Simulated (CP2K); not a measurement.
# AM1 run of CH6FNSn (SMILES [CH3][SnH]([NH2])[F])

Aim: the vertical ionisation energy of CH6FNSn at AM1, from 2 runs. 

The results are computed with CP2K 2026.2.

1 further run of the same task is left out (it didn't finish). Runs told in other sessions of the task aren't counted.

## Step 1: The molecule

The species is CH6FNSn (10 atoms), meant as a singlet with charge 0. As SMILES, `[CH3][SnH]([NH2])[F]`. The coordinates come from a PBE0-D4/def2-TZVP relaxation. This is one conformer, not always the lowest.

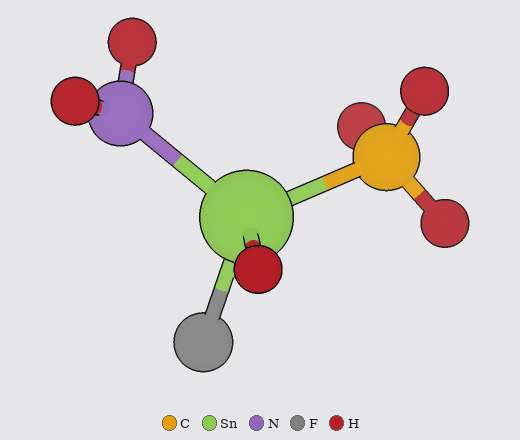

Viewed from a chosen angle; carbon amber, tin green, nitrogen purple, fluorine grey, hydrogen red.

## Step 2: The energy at AM1

molecule.inp reads:

```
&FORCE_EVAL
  METHOD Quickstep
  &DFT
    ! Quickstep
    &QS
      METHOD AM1
      EPS_DEFAULT 1.0E-10
      &SE
        &COULOMB
          CUTOFF [angstrom] 50
          RC_RANGE [angstrom] 0
        &END COULOMB
        &EXCHANGE
          CUTOFF [angstrom] 50
          RC_RANGE [angstrom] 0
        &END EXCHANGE
      &END SE
    &END QS
    ! no periodic images
    &POISSON
      PERIODIC NONE
      POISSON_SOLVER ANALYTIC
    &END POISSON
    &SCF
      SCF_GUESS ATOMIC
      EPS_SCF 1.0E-07
      MAX_SCF 100
      &DIAGONALIZATION
        ALGORITHM STANDARD
      &END DIAGONALIZATION
      &MIXING
        METHOD DIRECT_P_MIXING
        ALPHA 0.4
      &END MIXING
    &END SCF
    ! extra output
    &PRINT
      &MOMENTS
        PERIODIC F
        REFERENCE COM
        MAX_MOMENT 1
      &END MOMENTS
      &MO ON
        ENERGIES T
        OCCUPATION_NUMBERS T
        NDIGITS 6
        &EACH
          QS_SCF 0
        &END EACH
        ADD_LAST NUMERIC
      &END MO
      &HIRSHFELD OFF
      &END HIRSHFELD
    &END PRINT
  &END DFT
  ! structure
  &SUBSYS
    ! vacuum box
    &CELL
      ABC 20.4 20 19.6
      PERIODIC NONE
    &END CELL
    &COORD
      C     -1.023300     1.186900     0.305600
      Sn    -0.012600    -0.424100    -0.632800
      N      1.522200    -1.085200     0.465800
      F     -1.308600    -1.855400    -0.593400
      H     -1.191500     0.935400     1.352900
      H     -0.432400     2.100700     0.242800
      H     -1.985300     1.342500    -0.181300
      H      0.413300    -0.329300    -2.280300
      H      1.719700    -0.610700     1.333200
      H      2.381600    -1.312000    -0.009700
    &END COORD
    &TOPOLOGY
      &CENTER_COORDINATES
      &END CENTER_COORDINATES
    &END TOPOLOGY
  &END SUBSYS
&END FORCE_EVAL
&GLOBAL
  PROJECT_NAME molecule
  RUN_TYPE ENERGY
  PRINT_LEVEL MEDIUM
&END GLOBAL
```

The run is started by

```console
$ OMP_NUM_THREADS=1 cp2k.psmp -i molecule.inp > molecule.out 2>&1
```

The program printed:

```text
CP2K| version string:                                       CP2K version 2026.2
[...]
 GLOBAL| Method name                                                        CP2K
[...]
 GLOBAL| Run type                                                         ENERGY
[...]
                             - Atoms:                                         10
[...]
                             - Spherical basis functions:                     22
[...]
 Number of electrons:                                                         26
[...]
     1 P_Mix/Diag. 0.40E+00    0.0     0.82948180       -30.5324307050 -3.05E+01
[...]
    19 DIIS/Diag.  0.46E-07    0.0     0.00000009       -36.2014749680 -1.78E-13
  *** SCF run converged in    19 steps ***
  Core-core repulsion energy [eV]:                           1470.63598406594951
  Core Hamiltonian energy [eV]:                             -1626.53563141225595
  Two-electron integral energy [eV]:                        -1658.38516836172812
  Electronic energy [eV]:                                   -2455.72821559311978
  Total energy [eV]:                                         -985.09223152717061
  Atomic reference energy [eV]:                               984.39824479979313
  Heat of formation [kcal/mol]:                               -16.00371538936112
[...]
 SE_DIPOLE| Moment [Debye]         -2.09815266      -3.46396571       0.26644969
 SE_DIPOLE| Derivative [a.u.]       0.00000000       0.00000000       0.00000000
 ENERGY| Total FORCE_EVAL ( QS ) energy [hartree]            -36.201474967978264
[...]
```

Wall time 0.3 s (1 thread of Arm Neoverse V1, shared host).

## Step 3: The doublet cation

run.inp reads:

```
&FORCE_EVAL
   METHOD Quickstep
   &DFT
      CHARGE 1
      MULTIPLICITY 2
      UNRESTRICTED_KOHN_SHAM T
      &QS
         METHOD AM1
         EPS_DEFAULT 1.0E-10
         &SE
            &COULOMB
               CUTOFF [angstrom] 50
               RC_RANGE [angstrom] 0
            &END COULOMB
            &EXCHANGE
               CUTOFF [angstrom] 50
               RC_RANGE [angstrom] 0
            &END EXCHANGE
         &END SE
      &END QS
      &POISSON
         PERIODIC NONE
         POISSON_SOLVER ANALYTIC
      &END POISSON
      &SCF
         SCF_GUESS ATOMIC
         EPS_SCF 1.0E-07
         MAX_SCF 100
         &DIAGONALIZATION
            ALGORITHM STANDARD
         &END DIAGONALIZATION
         &MIXING
            METHOD DIRECT_P_MIXING
            ALPHA 0.4
         &END MIXING
      &END SCF
      &PRINT
         &MOMENTS
            PERIODIC F
            REFERENCE COM
            MAX_MOMENT 1
         &END MOMENTS
         &MO ON
            ENERGIES T
            OCCUPATION_NUMBERS T
            NDIGITS 6
            &EACH
               QS_SCF 0
            &END EACH
            ADD_LAST NUMERIC
         &END MO
         &HIRSHFELD OFF
         &END HIRSHFELD
      &END PRINT
   &END DFT
   &SUBSYS
      &CELL
         ABC 20.4 20 19.6
         PERIODIC NONE
      &END CELL
      &COORD
         C     -1.023300     1.186900     0.305600
         Sn    -0.012600    -0.424100    -0.632800
         N      1.522200    -1.085200     0.465800
         F     -1.308600    -1.855400    -0.593400
         H     -1.191500     0.935400     1.352900
         H     -0.432400     2.100700     0.242800
         H     -1.985300     1.342500    -0.181300
         H      0.413300    -0.329300    -2.280300
         H      1.719700    -0.610700     1.333200
         H      2.381600    -1.312000    -0.009700
      &END COORD
      &TOPOLOGY
         &CENTER_COORDINATES
         &END CENTER_COORDINATES
      &END TOPOLOGY
   &END SUBSYS
&END FORCE_EVAL

&GLOBAL
   PROJECT_NAME run
   RUN_TYPE ENERGY
   PRINT_LEVEL MEDIUM
&END GLOBAL
```

The run is started by

```console
$ OMP_NUM_THREADS=1 cp2k.psmp -i run.inp > run.out 2>&1
```

The program printed:

```text
CP2K| version string:                                       CP2K version 2026.2
[...]
 GLOBAL| Method name                                                        CP2K
[...]
 GLOBAL| Run type                                                         ENERGY
[...]
                             - Atoms:                                         10
[...]
                             - Spherical basis functions:                     22
[...]
 Number of electrons:                                                         13
[...]
     1 P_Mix/Diag. 0.40E+00    0.0     0.41608470       -30.0568782047 -3.01E+01
[...]
    50 DIIS/Diag.  0.84E-07    0.0     0.00000010       -35.8732034611 -1.42E-13
  *** SCF run converged in    50 steps ***
  Core-core repulsion energy [eV]:                           1470.63598406594951
  Core Hamiltonian energy [eV]:                             -1584.95317314496151
  Two-electron integral energy [eV]:                        -1723.68464092905265
  Electronic energy [eV]:                                   -2446.79549360948795
  Total energy [eV]:                                         -976.15950954353832
  Atomic reference energy [eV]:                               984.39824479979313
  Heat of formation [kcal/mol]:                               189.98976350407062
[...]
 SE_DIPOLE| Moment [Debye]         -6.76330819      -2.06176225      -2.56391649
 SE_DIPOLE| Derivative [a.u.]       0.00000000       0.00000000       0.00000000
 ENERGY| Total FORCE_EVAL ( QS ) energy [hartree]            -35.873203461070688
[...]
```

Wall time 0.38 s (1 thread of Arm Neoverse V1, shared host).

## Step 4: Results

Level: AM1.

| quantity | value |
| --- | --- |
| singlet CH6FNSn: total energy | -36.20147 Eh |
| singlet CH6FNSn: dipole moment | 4.06 D |
| singlet CH6FNSn: HOMO energy | -9.90 eV |
| singlet CH6FNSn: heat of formation | -16.0 kcal/mol |
| doublet cation: total energy | -35.87320 Eh |
| doublet cation: HOMO energy (highest over α and β) | -15.74 eV |
| doublet cation: heat of formation | 190.0 kcal/mol |
| vertical ionisation energy (to the doublet cation) | 8.933 eV |

**Reading.** Removing an electron at fixed nuclei costs 8.93 eV (862 kJ/mol).
